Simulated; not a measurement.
**MoCS₂O: single-point calculation**

MoCS₂O (slab, 5 atoms in the cell), computed with DFT PBE+D3(BJ), scalar-relativistic, plane waves, PAW, PAW set soft_1, no spin polarisation.

Figures and captions count atoms from 1; the log counts them from 0 in places.

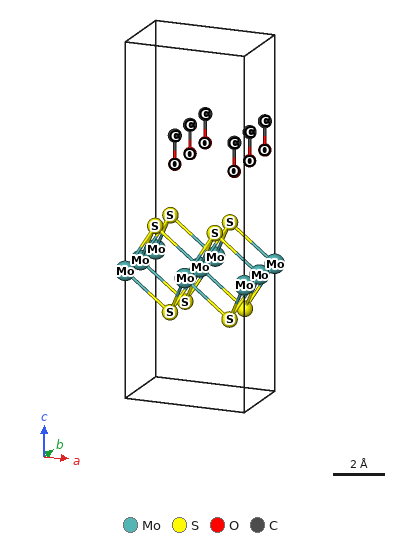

**Figure 1.** The input geometry (ball-and-stick view of the 2 × 2 repeat of the cell, with the vacuum cut short, seen slightly off an axis). Near neighbours in the crystal (not all of them lie inside the picture): Mo has 6 S at 2.42 Å; S has 3 Mo at 2.42 Å; O has 1 C at 1.15 Å; C has 1 O at 1.15 Å.

## Input file
```yaml
crystal:
  lattice:
    - [3.1348192647, 0.0, 0.0]
    - [-1.5674096324, 2.7148331195, 0.0]
    - [0.0, 0.0, 22.1689729337]
  atoms:
    - { symbol: Mo, position: [0.0, 0.0, 0.2530332137] }
    - { symbol: S, position: [0.3333333333, 0.6666666667, 0.3256340722] }
    - { symbol: S, position: [0.6666666667, 0.3333333333, 0.1804323553] }
    - { symbol: O, position: [0.8333333333, 1.0, 0.4564475298] }
    - { symbol: C, position: [0.8333333333, 1.0, 0.5083218319] }
basis:
  ecutwfc: 420
kpoints:
  mp_grid: { grid: [9, 9, 1] }
hamiltonian:
  xc: pbe
  pseudopotentials: { kind: paw, paw: { folder: soft_1 } }
  dispersion: d3bj
scf:
  occupations: { method: gaussian, width: 0.1 }
output:
  forces: true
  eigenvalues: true
  write_density: true
  write_potential: true
  elf: true
  volumetric_format: npy
efield:
  axis: 3
  dipole_correction: true
  ramp_width: 0.04
```

Hardware: 1 thread of Arm Neoverse N1, 98 GiB of memory available, shared host.

Run as:
```bash
dft run input.yaml --threads 1 --pin off --max-ram 3072MiB --backend cpu --events-out ev --progress --plain --runs-dir out
```

## What the program printed
```
Engine: dft, aarch64-unknown-linux-gnu
Pseudopotentials: kind: paw
Pseudopotential: Mo, paw, valence charge 14, recommended cutoff 420 eV (normal), [file]
Pseudopotential: S, paw, valence charge 6, recommended cutoff 420 eV (normal), [file]
Pseudopotential: O, paw, valence charge 6, recommended cutoff 420 eV (normal), [file]
Pseudopotential: C, paw, valence charge 4, recommended cutoff 420 eV (normal), [file]
Functional definition: PBE
  parameter kappa = 0.804
  parameter beta = 0.06672455060314922
  exchange = pbe_x(kappa = kappa, mu = beta*pi^2/3)
  correlation = pbe_c(beta = beta)
Crystal: 5 atoms, lattice volume = 188.669 Å³
Basis set: ecut = 420 eV, 3675 PW (Γ), exchange–correlation on 48×48×300 points (8 copies of the dense FFT grid, shifted against one another)
Bands: 23, of which v1, the nominal top of the filled ones, is band 18 counted from 1 (17 counted from 0)
Symmetry: 1 space group operations
Space group: P1 (ITA 1), of the structure as read, at distance tolerance 5.7e-5 Å
k-points: 41 of 81 (time reversal used)
Non-local potential: Mo, projectors of the file, l = 0: 3, l = 1: 2, l = 2: 2, l = 3: 1
Non-local potential: S, projectors of the file, l = 0: 2, l = 1: 2, l = 2: 1
Non-local potential: O, projectors of the file, l = 0: 2, l = 1: 2, l = 2: 1
Non-local potential: C, projectors of the file, l = 0: 2, l = 1: 2, l = 2: 1
PAW form: soft (Blöchl's): semilocal exchange-correlation on the pseudo side does not see the compensation charge
PAW one-centre angular grid: Mo, 590 points (default); XC on 64 Gauss nodes
PAW one-centre angular grid: S, 110 points (default); XC on 64 Gauss nodes
PAW one-centre angular grid: O, 110 points (default); XC on 64 Gauss nodes
PAW one-centre angular grid: C, 110 points (default); XC on 64 Gauss nodes
Initial wavefunctions: pseudopotential atomic-orbital guess
Functional: x = pbe(κ = 0.804, μ = 0.2195149727645171), c = pbe(β = 0.06672455060314922)
SCF iter   1: F=—  HF=-7581.845155 eV  |F-HF|=—  |Δ(HF+E_count)|=         —  Δρ=6.49e-2  dr2=9.91e0  ethr=3.10e-3  p=-0.000 e·Å  D=-3.32e-8 V/Å  ΔV_dip=0.00 eV  dr2_dipole=7.21e-3  V_vac-E_F(+/−)=5.50/5.50 eV  ⟨swp⟩=10.9  Hψ=6208  notcnv=0
efield: sawtooth ramp at fractional position 0.8244 (placed from the atoms, in the widest stretch of the axis that holds none; the zero of the levels goes with the place), width 0.0400; the density the first Hamiltonian is built on has a dipole p = -0.000 e·Å; the dipole correction subtracts the counter field D = -3.32e-8 V/Å, which shifts the + side's vacuum level by +0.00 eV against the − side's; the planar-averaged density in the ramp window peaks in size at 2.0e-6 e/Å³
preconditioner: auto → LDOS  [metal: Δε(μ)=0.001 eV  Ē_g=8.864 eV  σ=0.100 eV  W_gap=0.01  n_scr=14 (ndim 8)  ℏωp=13.8 eV  f_vac=0.521  D(μ)=1.83/eV (n_scr^D=8)  β→1.0]
SCF iter   2: F=—  HF=-7582.534512 eV  |F-HF|=—  |Δ(HF+E_count)|=   6.89e-1  Δρ=8.97e-2  dr2=1.75e1  ethr=3.10e-3  p=0.094 e·Å  D=9.06e-2 V/Å  ΔV_dip=-2.01 eV  dr2_dipole=6.47e-1  V_vac-E_F(+/−)=2.66/4.67 eV  ⟨swp⟩=4.3  Hψ=3069  notcnv=0  defer=25
SCF iter   3: F=—  HF=-7579.829676 eV  |F-HF|=—  |Δ(HF+E_count)|=    2.70e0  Δρ=2.01e-2  dr2=1.08e0  ethr=3.10e-3  p=-0.074 e·Å  D=-7.07e-2 V/Å  ΔV_dip=1.57 eV  dr2_dipole=2.65e-2  V_vac-E_F(+/−)=6.67/5.10 eV  ⟨swp⟩=4.1  Hψ=2735  notcnv=0  defer=20
SCF iter   4: F=—  HF=-7579.617521 eV  |F-HF|=—  |Δ(HF+E_count)|=   2.12e-1  Δρ=5.93e-3  dr2=4.21e-2  ethr=3.00e-3  p=-0.023 e·Å  D=-2.24e-2 V/Å  ΔV_dip=0.50 eV  dr2_dipole=1.12e-5  V_vac-E_F(+/−)=5.73/5.24 eV  ⟨swp⟩=2.5  Hψ=2006  notcnv=0  defer=21
SCF iter   5: F=—  HF=-7579.617367 eV  |F-HF|=—  |Δ(HF+E_count)|=   1.54e-4  Δρ=1.40e-3  dr2=3.41e-3  ethr=1.17e-4  p=-0.015 e·Å  D=-1.44e-2 V/Å  ΔV_dip=0.32 eV  dr2_dipole=2.34e-4  V_vac-E_F(+/−)=5.46/5.14 eV  ⟨swp⟩=3.5  Hψ=2117  notcnv=0  defer=23
SCF iter   6: F=—  HF=-7579.617251 eV  |F-HF|=—  |Δ(HF+E_count)|=   1.16e-4  Δρ=4.28e-4  dr2=2.85e-4  ethr=9.47e-6  p=-0.020 e·Å  D=-1.93e-2 V/Å  ΔV_dip=0.43 eV  dr2_dipole=1.54e-5  V_vac-E_F(+/−)=5.58/5.15 eV  ⟨swp⟩=2.3  Hψ=1537  notcnv=0  defer=23
SCF iter   7: F=—  HF=-7579.617332 eV  |F-HF|=—  |Δ(HF+E_count)|=   8.06e-5  Δρ=8.80e-5  dr2=1.76e-5  ethr=7.91e-7  p=-0.022 e·Å  D=-2.10e-2 V/Å  ΔV_dip=0.46 eV  dr2_dipole=1.36e-7  V_vac-E_F(+/−)=5.62/5.15 eV  ⟨swp⟩=2.6  Hψ=1762  notcnv=0  defer=23
SCF iter   8: F=—  HF=-7579.617336 eV  |F-HF|=—  |Δ(HF+E_count)|=   4.54e-6  Δρ=2.33e-5  dr2=7.97e-7  ethr=4.89e-8  p=-0.022 e·Å  D=-2.08e-2 V/Å  ΔV_dip=0.46 eV  dr2_dipole=7.35e-9  V_vac-E_F(+/−)=5.61/5.15 eV  ⟨swp⟩=2.2  Hψ=1486  notcnv=0  defer=23
SCF iter   9: F=—  HF=-7579.617337 eV  |F-HF|=—  |Δ(HF+E_count)|=   5.69e-7  Δρ=7.45e-6  dr2=2.53e-7  ethr=2.78e-10  p=-0.022 e·Å  D=-2.08e-2 V/Å  ΔV_dip=0.46 eV  dr2_dipole=7.38e-9  V_vac-E_F(+/−)=5.61/5.15 eV  ⟨swp⟩=18.2  Hψ=8909  notcnv=0
SCF iter  10: F=-7579.617337 eV  HF=-7579.617337 eV  |F-HF|=7.54e-9  |Δ(HF+E_count)|=   2.85e-8  Δρ=1.36e-6  dr2=1.99e-9  ethr=2.78e-10  p=-0.022 e·Å  D=-2.08e-2 V/Å  ΔV_dip=0.46 eV  dr2_dipole=1.46e-13  V_vac-E_F(+/−)=5.61/5.15 eV  ⟨swp⟩=10.2  Hψ=6698  notcnv=0
SCF 1 converged in 10 iterations: F = -7579.617337 eV  dr2 = 1.99e-9
  greatest PAW one-centre occupation: 0.999 electrons in one spin orbital (limit 2), on the Mo atom at site 0 (counted from 0), in its partial waves of l = 0
```

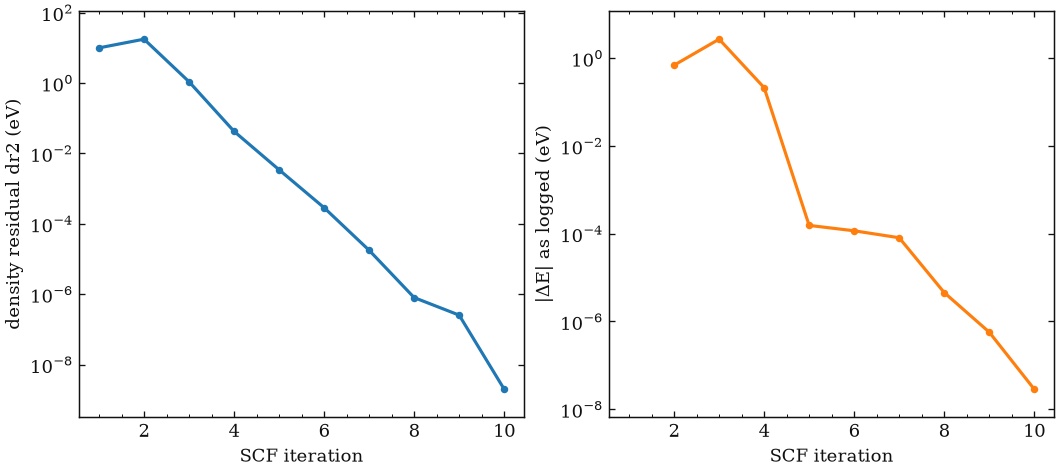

**Figure 2.** Convergence of the self-consistent field: density residual dr2 and size of the energy change against the SCF iteration. The residual falls almost steadily, with no more than small rises.

```
SCF converged after 10 iterations
Free energy (F): -7579.617337 eV
Harris-Foulkes:  -7579.617337 eV  (|F-HF|=7.54e-9)
Internal energy: -7579.612765 eV  (E = F + TS)
E sigma→0 (E₀):  -7579.615051 eV
Entropy (-TS):   -0.004572 eV (-0.914 meV/atom)
Fermi energy:    0.474568 eV
Dipole field:    D = -0.020773 V/Å  (p = -0.021659 e·Å, saw-weighted, corrected)
Work function:   Φ+ = 5.6129 eV   Φ− = 5.1524 eV
Levels:          The Fermi level and band energies are counted from a zero that moves with the ramp; work functions are not
--- Per-component energies (eV) ---
  E_band       = -529.494730
  E_kinetic    = 877.998742
  E_local      = -22022.426146  (includes V_loc(G=0)·N_el)
  E_nonlocal   = 296.251389
  E_hartree    = 10538.080763
  E_xc         = -468.025984
  E_vxc        = -527.985873  (∫ρ·V_xc dr)
  E_paw        = -4690.770948  (= ΣΔE_a)
  E_vpaw       = -229.013434  (= ΣTr[D̂ρ^β])
  E_aug_tail   = 0.000816  (compensation charges beyond the density's cutoff)
  E_efield     = 0.000225  (sawtooth field / dipole correction)
  E_vefield    = -0.481586  (∫n·V_field dr)
  E_ewald      = 7890.474398
  E_disp       = -1.196020  (pairwise vdW)
  E_smearing   = -0.004572  (= −TS)
  E_closure    = -0.000000  (closes the sum)
  Σ components = -7579.617337   (vs F -7579.617337, Δ=0.00e0)
--- Forces (eV/Å), atoms counted from 1 ---
  atom   1  Mo    -0.00880521    -0.00197258     0.02691669
  atom   2  S     -0.02890042    -0.01697479    -0.12298940
  atom   3  S      0.00057754    -0.00049893     0.03553058
  atom   4  O      0.04537544     0.02273188     1.58805015
  atom   5  C     -0.00824741    -0.00328560    -1.52748985
  max |Σ_I F_I| component: 1.82e-5 eV/Å
--- Band table (eV; the first three rows and the last of 41) ---
  k-point 0: bands = ["-61.2146", "-35.2883", "-35.1494", "-35.1484", "-24.0624", "-14.4321", "-13.3215", "-9.3616", "-5.9364", "-5.7908", "-5.7901", "-4.9458", "-3.1520", "-3.1516", "-2.5056", "-0.5503", "-0.2950", "-0.2945", "0.4987", "0.4990", "3.7730", "3.7750", "4.4693"]
  k-point 1: bands = ["-61.2093", "-35.2783", "-35.1997", "-35.1606", "-24.0368", "-14.2320", "-13.2475", "-9.3079", "-6.1169", "-5.8318", "-5.6593", "-4.7043", "-3.8731", "-3.0445", "-2.0275", "-1.3190", "-0.8454", "-0.5298", "0.7304", "0.9984", "3.2288", "3.6894", "4.1027"]
  k-point 2: bands = ["-61.1959", "-35.3269", "-35.2527", "-35.1898", "-23.9712", "-13.6865", "-13.0419", "-9.1701", "-6.6527", "-5.9318", "-5.0947", "-4.5662", "-4.2386", "-3.3011", "-2.9462", "-1.7512", "-1.2738", "-0.8521", "0.9862", "1.3869", "2.9942", "3.2619", "3.6883"]
  k-point 40: bands = ["-61.1730", "-35.5143", "-35.2642", "-35.2090", "-23.8566", "-12.7825", "-12.3562", "-8.9293", "-7.2675", "-6.2138", "-5.7493", "-5.0498", "-3.8508", "-3.6189", "-3.5734", "-2.4423", "-2.3412", "-0.4121", "1.2384", "1.9914", "2.2873", "3.2102", "3.7085"]
```

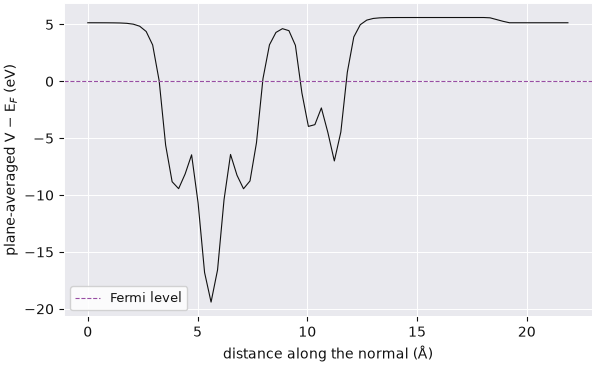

**Figure 3.** Plane average of the electrostatic potential energy of an electron across the cell, from the Fermi level. The vacuum level lies 5.61 eV above the Fermi level on the upper side and 5.15 eV on the lower.

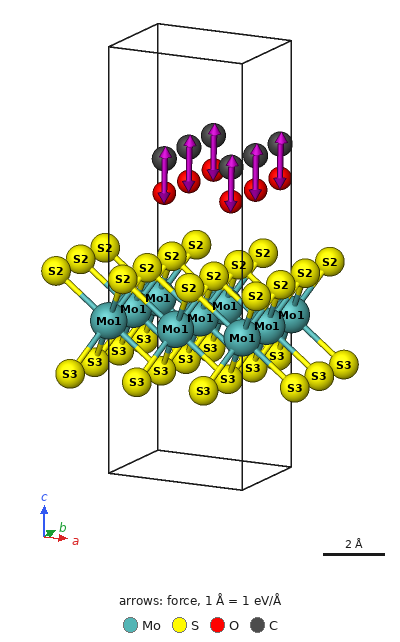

**Figure 4.** Forces on the atoms as pink arrows (ball-and-stick view of the 2 × 2 repeat of the cell, with the vacuum cut short, seen slightly off an axis; bonded neighbours outside the cell are drawn too; atoms are numbered from 1 in the order of the input); the smallest are left out. The largest act on O4 (1.59 eV/Å); C5 (1.53 eV/Å). The geometry is not a stationary point of this energy.

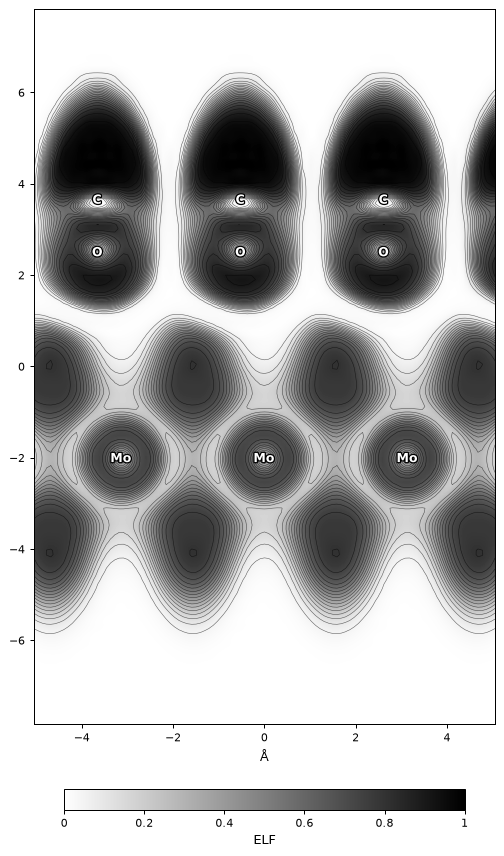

**Figure 5.** Electron localisation function on the (010) plane of the calculation cell, a cut from vacuum to vacuum. Atoms in the plane: Mo, O and C. C–O (1.15 Å): the ELF peaks at about 0.85 between the atoms (inside overlapping PAW spheres, so only a guide) (a double or triple bond). The strong features right at Mo lie inside the PAW spheres (semicore, d or f shells) and say nothing about bonding. Core electrons are frozen (PAW), so the fields are smoothed inside the atomic spheres.

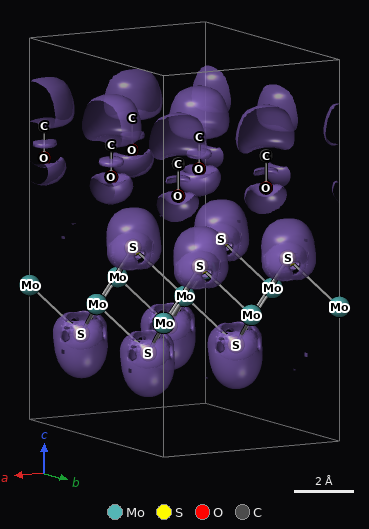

**Figure 6.** Isosurface of the ELF at 0.8 (purple), seen at an oblique angle. Core shells and regions of very low density are left out. Sticks mark near contacts. Counts are for one cell; the picture repeats the cell along the surface. Along the contacts the grid gives the following. C–O (1.15 Å): the ELF peaks at about 0.85 between the atoms (inside overlapping PAW spheres, so only a guide) (a multiple bond by its length, whose ELF region spreads away from the axis). Mo–S (2.42 Å): the ELF is about 0.40 at the midpoint.

## Summary

```json
{"quantity": "outcome", "value": "converged"}
{"quantity": "electrons treated", "value": "36"}
{"quantity": "free energy", "value": "−7579.6173 eV"}
{"quantity": "work function, top face", "value": "5.61 eV"}
{"quantity": "work function, bottom face", "value": "5.15 eV"}
{"quantity": "Fermi energy", "value": "0.475 eV"}
{"quantity": "gap on the k-point mesh", "value": "none (metallic)"}
{"quantity": "work function (upper face)", "value": "5.61 eV"}
{"quantity": "largest force (length of the vector)", "value": "1.589 eV/Å"}
{"quantity": "wall time", "value": "55 s"}
{"quantity": "peak memory", "value": "0.46 GiB"}
```
